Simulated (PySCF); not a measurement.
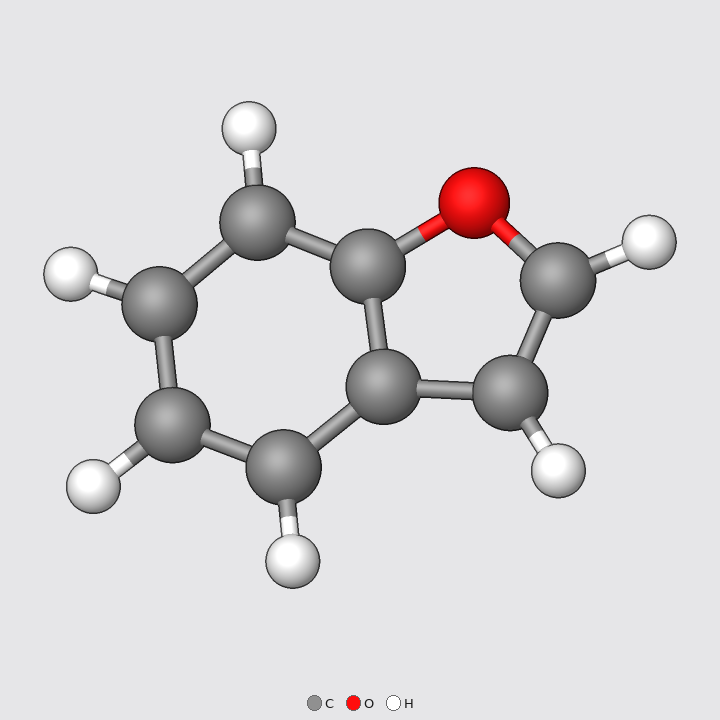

Simulated data, not a measurement (program: PySCF).

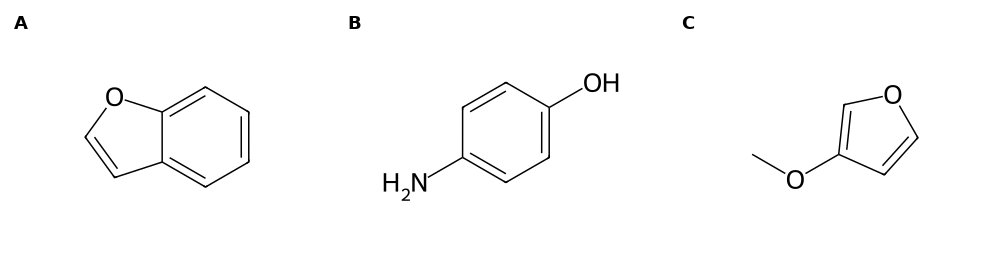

> Which structural formula matches the 3D model?

A, `c1ccc2occc2c1`.

Time and hardware: 3 timed runs behind this (inputs of 13 to 15 atoms) took 30 to 55 s of wall time each, on one thread (processor not recorded).
